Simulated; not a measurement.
Geometry relaxation, with input and output: HgS$_{2}$ (part 1 of 2)

HgS$_{2}$ (I4/mmm, 3 atoms in the cell), computed with DFT, PBE, plane waves, PAW, no spin polarisation.

The structure was built on a prototype by a generator; it need not be a known phase. Figures and captions count atoms from 1; the log counts them from 0 in places.

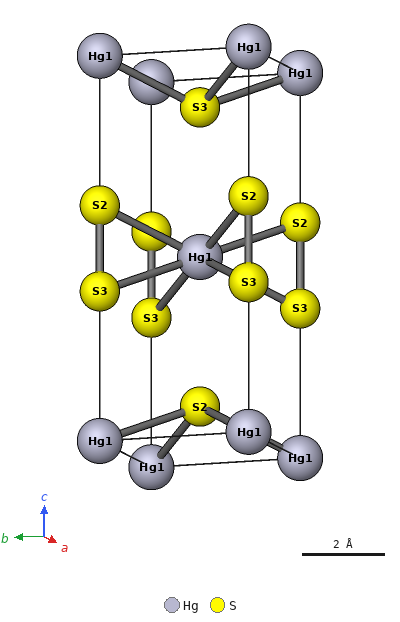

Figure 1. The structure as given in the input (ball-and-stick view of the cell 2 times as large as that of the calculation, set on its symmetry axes, seen at an oblique angle; atoms are numbered from 1 in the order of the input).

## Results in brief

| quantity | value |
| --- | --- |
| outcome | converged |
| space group (tolerance 0.01 Å) | I4/mmm (139) |
| electrons treated | 32 |
| free energy | −15616.1930 eV |
| Fermi energy | 7.009 eV |
| gap on the k-point mesh | none (metallic) |
| pressure | 0.00 GPa |
| final volume | 73.35 Å³ |
| largest force (length of the vector) at the end | under 0.001 eV/Å |
| final cell | a = 5.620 Å, b = 5.620 Å, c = 5.620 Å, α = 139.77°, β = 139.77°, γ = 58.20° |
| hardware | 1 thread of Arm Neoverse V2, 24 GiB of memory available, shared host |
| wall time | 9.3 s |
| peak memory | 0.31 GiB |

Settings chosen away from the usual ones: accuracy set to low; kpoints.mp_grid.grid set to [5, 5, 5] (from [16, 16, 16]); basis.ecutwfc removed. These settings are looser than, or depart from, a standard set-up, so the numbers are not reference values for this system. The input asks for low accuracy. Spin–orbit coupling is left out, which matters for Hg.

## The input
```yaml
crystal:
  lattice:
    - [-1.9258600595, 1.9258600595, 4.7854131482]
    - [1.9258600595, -1.9258600595, 4.7854131482]
    - [1.9258600595, 1.9258600595, -4.7854131482]
  atoms:
    - { symbol: Hg, position: [0.0, 0.0, 0.0] }
    - { symbol: S, position: [0.6115560724, 0.6115560724, 0.0] }
    - { symbol: S, position: [0.3884439276, 0.3884439276, 0.0] }
kpoints:
  mp_grid: { grid: [5, 5, 5] }
hamiltonian:
  xc: pbe
scf:
  occupations: { method: gaussian, width: 0.1 }
output:
  forces: true
  eigenvalues: true
  stress: true
relax:
  adjacent_minimum: "off"
  f_tol: 0.01
  max_steps: 80
  cell: { stress_tol: 0.05 }
accuracy: low
```

Launched with:
```bash
dft run input.yaml --threads 1 --pin off --max-ram 2560MiB --backend cpu --events-out ev --progress --plain --runs-dir out
```

## What the program printed
```
The last accepted step is kept in [file] (removed where the run ends without a failure and the disk answers)
basis.fft_grid_basis auto: the FFT boxes are laid along the combinations [[1, 0, 1], [0, 1, 1], [0, 0, 1]] of the cell's own vectors, 3.852, 3.852 and 5.506 Å long. The dense box has 27×27×40 points. Along the cell's own vectors, as sized, it would have 40×40×40, 2.19 times as many. Of the 16 symmetry operations that the crystal satisfies within crystal.symmetry.tolerance (time reversal apart; of a slab, those that keep its plane) the dense box along the cell's own vectors carries 16, and the one as laid loses 12 of those. basis.fft_grid_basis: typed keeps the cell's own vectors: state it where this run's energies or levels are differenced outside the engine with another run's, or held beside a run that keeps those vectors.
Engine: dft, aarch64-unknown-linux-gnu
Pseudopotentials: kind: paw
Pseudopotential: Hg, paw, valence charge 20, recommended cutoff 420 eV (normal), Hg.paw
Pseudopotential: S, paw, valence charge 6, recommended cutoff 420 eV (normal), S.paw
Functional definition: PBE
  parameter kappa = 0.804
  parameter beta = 0.06672455060314922
  exchange = pbe_x(kappa = kappa, mu = beta*pi^2/3)
  correlation = pbe_c(beta = beta)
Crystal: 3 atoms, lattice volume = 70.995 Å³
Basis set: ecut = 420 eV, 1379 PW (Γ), FFT grids on a1+a3, a2+a3, a3, exchange–correlation on 54×54×80 points (8 copies of the dense FFT grid, shifted against one another)
Bands: 20, of which v1, the nominal top of the filled ones, is band 16 counted from 1 (15 counted from 0)
Symmetry: 16 space group operations
Space group: I4/mmm (ITA 139), of the structure as read, at distance tolerance 4.1e-5 Å
k-points: 18 of 125
Non-local potential: Hg, projectors of the file, l = 0: 3, l = 1: 2, l = 2: 2, l = 3: 1
Non-local potential: S, projectors of the file, l = 0: 2, l = 1: 2, l = 2: 2
PAW form: soft (Blöchl's): semilocal exchange-correlation on the pseudo side does not see the compensation charge
PAW one-centre angular grid: Hg, 590 points (default); XC on 64 Gauss nodes
PAW one-centre angular grid: S, 110 points (default); XC on 64 Gauss nodes
Initial density: superposition of atomic densities (neutral atoms: chi_scale 0, normalization atom), corrected by the library's trained network
Initial wavefunctions: pseudopotential atomic-orbital guess
Functional: x = pbe(κ = 0.804, μ = 0.2195149727645171), c = pbe(β = 0.06672455060314922)
SCF iter   1: F=—  HF=-15616.192160 eV  |F-HF|=—  |Δ(HF+E_count)|=         —  Δρ=2.84e-3  dr2=1.06e-2  ethr=1.77e-3  ⟨swp⟩=5.4  Hψ=1684  notcnv=0
preconditioner: auto → LDOS  [metal: Δε(μ)=0.082 eV  Ē_g=9.628 eV  σ=0.100 eV  W_gap=0.42  n_scr=14 (ndim 8)  ℏωp=21.6 eV  f_vac=0.013  D(μ)=3.46/eV (n_scr^D=32)  β→1.0]
SCF iter   2: F=—  HF=-15616.191814 eV  |F-HF|=—  |Δ(HF+E_count)|=   3.47e-4  Δρ=2.14e-3  dr2=5.03e-3  ethr=3.31e-5  ⟨swp⟩=2.1  Hψ=723  notcnv=0
SCF iter   3: F=—  HF=-15616.190748 eV  |F-HF|=—  |Δ(HF+E_count)|=   1.07e-3  Δρ=5.93e-4  dr2=4.98e-4  ethr=1.57e-5  ⟨swp⟩=2.1  Hψ=532  notcnv=0
SCF iter   4: F=—  HF=-15616.190639 eV  |F-HF|=—  |Δ(HF+E_count)|=   1.08e-4  Δρ=1.63e-4  dr2=2.73e-5  ethr=1.56e-6  ⟨swp⟩=2.0  Hψ=507  notcnv=0
SCF iter   5: F=—  HF=-15616.190560 eV  |F-HF|=—  |Δ(HF+E_count)|=   7.91e-5  Δρ=5.45e-5  dr2=2.09e-6  ethr=8.54e-8  ⟨swp⟩=2.2  Hψ=566  notcnv=0
SCF iter   6: F=-15616.190560 eV  HF=-15616.190560 eV  |F-HF|=4.04e-8  |Δ(HF+E_count)|=   2.40e-7  Δρ=9.49e-6  dr2=3.31e-8  ethr=3.13e-10  ⟨swp⟩=3.8  Hψ=1859  notcnv=0
SCF 1 converged in 6 iterations: F = -15616.190560 eV  dr2 = 3.31e-8
  greatest PAW one-centre occupation: 1.000 electrons in one spin orbital (limit 2), on the Hg atom at site 0 (counted from 0), in its partial waves of l = 0
relax step   1: F+E_penalty+E_count = -15616.19056009 eV  Δ(F+E_penalty+E_count) = +0.000e0 eV  max|allowed force component| = 1.222e-1 eV/Å  Δτ_max = 0.0000 Å  P = -0.067 GPa  Ω = 70.995 Å³  (6 SCF iters, dr2 threshold 1.00e-7 eV, accepted)
Crystal: 3 atoms, lattice volume = 71.457 Å³
Basis set: ecut = 420 eV, 1397 PW (Γ), FFT grids on a1+a3, a2+a3, a3, exchange–correlation on 54×54×80 points (8 copies of the dense FFT grid, shifted against one another)
Initial density: handed on by an earlier stage of this run
Initial wavefunctions: those handed on with the density
iter 1 solved again at ethr=5.65e-7 eV; its pass at ethr=3.10e-3 eV (dr2=1.81e-4 eV) is discarded
SCF iter   1: F=—  HF=-15616.191649 eV  |F-HF|=—  |Δ(HF+E_count)|=         —  Δρ=5.28e-4  dr2=1.96e-4  ethr=5.65e-7  ⟨swp⟩=2.2  Hψ=1950  notcnv=0
preconditioner: auto → LDOS  [metal: Δε(μ)=0.084 eV  Ē_g=9.625 eV  σ=0.100 eV  W_gap=0.43  n_scr=14 (ndim 8)  ℏωp=21.5 eV  f_vac=0.014  D(μ)=3.46/eV (n_scr^D=32)  β→1.0]
SCF iter   2: F=—  HF=-15616.191547 eV  |F-HF|=—  |Δ(HF+E_count)|=   1.02e-4  Δρ=2.32e-4  dr2=6.48e-5  ethr=5.65e-7  ⟨swp⟩=2.0  Hψ=556  notcnv=0
SCF iter   3: F=—  HF=-15616.191532 eV  |F-HF|=—  |Δ(HF+E_count)|=   1.51e-5  Δρ=1.01e-4  dr2=1.40e-5  ethr=2.03e-7  ⟨swp⟩=2.1  Hψ=568  notcnv=0
SCF iter   4: F=—  HF=-15616.191528 eV  |F-HF|=—  |Δ(HF+E_count)|=   3.29e-6  Δρ=4.27e-5  dr2=1.86e-6  ethr=4.39e-8  ⟨swp⟩=2.0  Hψ=422  notcnv=0
SCF iter   5: F=-15616.191528 eV  HF=-15616.191528 eV  |F-HF|=5.99e-8  |Δ(HF+E_count)|=   4.37e-7  Δρ=9.75e-6  dr2=8.55e-8  ethr=9.37e-10  ⟨swp⟩=3.0  Hψ=1361  notcnv=0
SCF 2 converged in 5 iterations: F = -15616.191528 eV  dr2 = 8.55e-8
relax step   2: F+E_penalty+E_count = -15616.19152786 eV  Δ(F+E_penalty+E_count) = -9.678e-4 eV  max|allowed force component| = 8.992e-2 eV/Å  Δτ_max = 0.0069 Å  P = -0.050 GPa  Ω = 71.457 Å³  energy of the carried Pulay correction = -6.262e-5 eV  (5 SCF iters, dr2 threshold 3.00e-7 eV, accepted)
Crystal: 3 atoms, lattice volume = 73.191 Å³
Basis set: ecut = 420 eV, 1453 PW (Γ), FFT grids on a1+a3, a2+a3, a3, exchange–correlation on 54×54×80 points (8 copies of the dense FFT grid, shifted against one another)
iter 1 solved again at ethr=3.90e-6 eV; its pass at ethr=3.10e-3 eV (dr2=1.25e-3 eV) is discarded
SCF iter   1: F=—  HF=-15616.192060 eV  |F-HF|=—  |Δ(HF+E_count)|=         —  Δρ=1.76e-3  dr2=1.25e-3  ethr=3.90e-6  ⟨swp⟩=1.8  Hψ=2096  notcnv=0
preconditioner: auto → LDOS  [metal: Δε(μ)=0.082 eV  Ē_g=9.618 eV  σ=0.100 eV  W_gap=0.41  n_scr=14 (ndim 8)  ℏωp=21.3 eV  f_vac=0.023  D(μ)=3.19/eV (n_scr^D=32)  β→1.0]
SCF iter   2: F=—  HF=-15616.192113 eV  |F-HF|=—  |Δ(HF+E_count)|=   5.30e-5  Δρ=6.98e-4  dr2=5.85e-4  ethr=3.90e-6  ⟨swp⟩=2.0  Hψ=568  notcnv=0
SCF iter   3: F=—  HF=-15616.191961 eV  |F-HF|=—  |Δ(HF+E_count)|=   1.52e-4  Δρ=2.12e-4  dr2=5.09e-5  ethr=1.83e-6  ⟨swp⟩=2.0  Hψ=557  notcnv=0
SCF iter   4: F=—  HF=-15616.191889 eV  |F-HF|=—  |Δ(HF+E_count)|=   7.20e-5  Δρ=4.09e-5  dr2=1.61e-6  ethr=1.59e-7  ⟨swp⟩=2.0  Hψ=486  notcnv=0
SCF iter   5: F=-15616.191889 eV  HF=-15616.191889 eV  |F-HF|=1.54e-8  |Δ(HF+E_count)|=   3.29e-8  Δρ=8.15e-6  dr2=4.89e-8  ethr=9.37e-10  ⟨swp⟩=6.1  Hψ=1656  notcnv=0
SCF 3 converged in 5 iterations: F = -15616.191889 eV  dr2 = 4.89e-8
relax step   3: F+E_penalty+E_count = -15616.19188895 eV  Δ(F+E_penalty+E_count) = -3.611e-4 eV  max|allowed force component| = 1.200e-1 eV/Å  Δτ_max = 0.0275 Å  P = +0.074 GPa  Ω = 73.191 Å³  energy of the carried Pulay correction = -2.942e-4 eV  (5 SCF iters, dr2 threshold 3.00e-7 eV, accepted)
Crystal: 3 atoms, lattice volume = 73.271 Å³
iter 1 solved again at ethr=6.14e-7 eV; its pass at ethr=3.10e-3 eV (dr2=1.97e-4 eV) is discarded
SCF iter   1: F=—  HF=-15616.192689 eV  |F-HF|=—  |Δ(HF+E_count)|=         —  Δρ=4.53e-4  dr2=1.74e-4  ethr=6.14e-7  ⟨swp⟩=3.2  Hψ=2071  notcnv=0
preconditioner: auto → LDOS  [metal: Δε(μ)=0.076 eV  Ē_g=9.613 eV  σ=0.100 eV  W_gap=0.39  n_scr=14 (ndim 8)  ℏωp=21.3 eV  f_vac=0.025  D(μ)=3.28/eV (n_scr^D=32)  β→1.0]
SCF iter   2: F=—  HF=-15616.192610 eV  |F-HF|=—  |Δ(HF+E_count)|=   7.92e-5  Δρ=2.50e-4  dr2=6.22e-5  ethr=5.43e-7  ⟨swp⟩=2.0  Hψ=561  notcnv=0
SCF iter   3: F=—  HF=-15616.192595 eV  |F-HF|=—  |Δ(HF+E_count)|=   1.41e-5  Δρ=5.79e-5  dr2=4.87e-6  ethr=1.95e-7  ⟨swp⟩=2.1  Hψ=562  notcnv=0
SCF iter   4: F=-15616.192594 eV  HF=-15616.192594 eV  |F-HF|=1.54e-8  |Δ(HF+E_count)|=   1.11e-6  Δρ=1.23e-5  dr2=1.79e-7  ethr=9.37e-10  ⟨swp⟩=4.3  Hψ=1712  notcnv=0
SCF 4 converged in 4 iterations: F = -15616.192594 eV  dr2 = 1.79e-7
relax step   4: F+E_penalty+E_count = -15616.19259431 eV  Δ(F+E_penalty+E_count) = -7.054e-4 eV  max|allowed force component| = 4.482e-2 eV/Å  Δτ_max = 0.0024 Å  P = +0.076 GPa  Ω = 73.271 Å³  energy of the carried Pulay correction = -3.048e-4 eV  (4 SCF iters, dr2 threshold 3.00e-7 eV, accepted)
Crystal: 3 atoms, lattice volume = 73.450 Å³
Basis set: ecut = 420 eV, 1461 PW (Γ), FFT grids on a1+a3, a2+a3, a3, exchange–correlation on 54×54×80 points (8 copies of the dense FFT grid, shifted against one another)
iter 1 solved again at ethr=5.85e-8 eV; its pass at ethr=3.10e-3 eV (dr2=1.87e-5 eV) is discarded
SCF iter   1: F=—  HF=-15616.192680 eV  |F-HF|=—  |Δ(HF+E_count)|=         —  Δρ=1.58e-4  dr2=2.26e-5  ethr=5.85e-8  ⟨swp⟩=3.6  Hψ=2070  notcnv=0
preconditioner: auto → LDOS  [metal: Δε(μ)=0.076 eV  Ē_g=9.598 eV  σ=0.100 eV  W_gap=0.38  n_scr=14 (ndim 8)  ℏωp=21.2 eV  f_vac=0.025  D(μ)=3.33/eV (n_scr^D=32)  β→1.0]
SCF iter   2: F=—  HF=-15616.192624 eV  |F-HF|=—  |Δ(HF+E_count)|=   5.53e-5  Δρ=5.06e-5  dr2=1.65e-6  ethr=5.85e-8  ⟨swp⟩=2.0  Hψ=578  notcnv=0
SCF iter   3: F=—  HF=-15616.192624 eV  |F-HF|=—  |Δ(HF+E_count)|=   2.93e-8  Δρ=1.76e-5  dr2=4.25e-7  ethr=4.01e-10  ⟨swp⟩=6.1  Hψ=1732  notcnv=0
SCF iter   4: F=-15616.192624 eV  HF=-15616.192624 eV  |F-HF|=5.66e-9  |Δ(HF+E_count)|=   1.20e-7  Δρ=3.61e-6  dr2=1.60e-8  ethr=4.01e-10  ⟨swp⟩=5.0  Hψ=1272  notcnv=0
SCF 5 converged in 4 iterations: F = -15616.192624 eV  dr2 = 1.60e-8
relax step   5: F+E_penalty+E_count = -15616.19262429 eV  Δ(F+E_penalty+E_count) = -2.998e-5 eV  max|allowed force component| = 1.566e-2 eV/Å  Δτ_max = 0.0004 Å  P = -0.074 GPa  Ω = 73.450 Å³  energy of the carried Pulay correction = -3.283e-4 eV  (4 SCF iters, dr2 threshold 1.28e-7 eV, accepted)
Crystal: 3 atoms, lattice volume = 73.353 Å³
iter 1 solved again at ethr=8.62e-9 eV; its pass at ethr=3.10e-3 eV (dr2=2.76e-6 eV) is discarded
SCF iter   1: F=—  HF=-15616.192710 eV  |F-HF|=—  |Δ(HF+E_count)|=         —  Δρ=4.38e-5  dr2=1.37e-6  ethr=8.62e-9  ⟨swp⟩=3.3  Hψ=2083  notcnv=0
preconditioner: auto → LDOS  [metal: Δε(μ)=0.075 eV  Ē_g=9.603 eV  σ=0.100 eV  W_gap=0.38  n_scr=14 (ndim 8)  ℏωp=21.2 eV  f_vac=0.025  D(μ)=3.35/eV (n_scr^D=32)  β→1.0]
SCF iter   2: F=—  HF=-15616.192664 eV  |F-HF|=—  |Δ(HF+E_count)|=   4.60e-5  Δρ=2.23e-5  dr2=5.04e-7  ethr=4.29e-9  ⟨swp⟩=2.0  Hψ=577  notcnv=0
SCF iter   3: F=—  HF=-15616.192664 eV  |F-HF|=—  |Δ(HF+E_count)|=   1.12e-7  Δρ=6.97e-6  dr2=6.62e-8  ethr=1.58e-9  ⟨swp⟩=2.0  Hψ=568  notcnv=0
SCF iter   4: F=-15616.192664 eV  HF=-15616.192664 eV  |F-HF|=2.74e-9  |Δ(HF+E_count)|=   1.36e-8  Δρ=1.92e-6  dr2=4.97e-9  ethr=4.85e-11  ⟨swp⟩=4.3  Hψ=1235  notcnv=0
SCF 6 converged in 4 iterations: F = -15616.192664 eV  dr2 = 4.97e-9
```
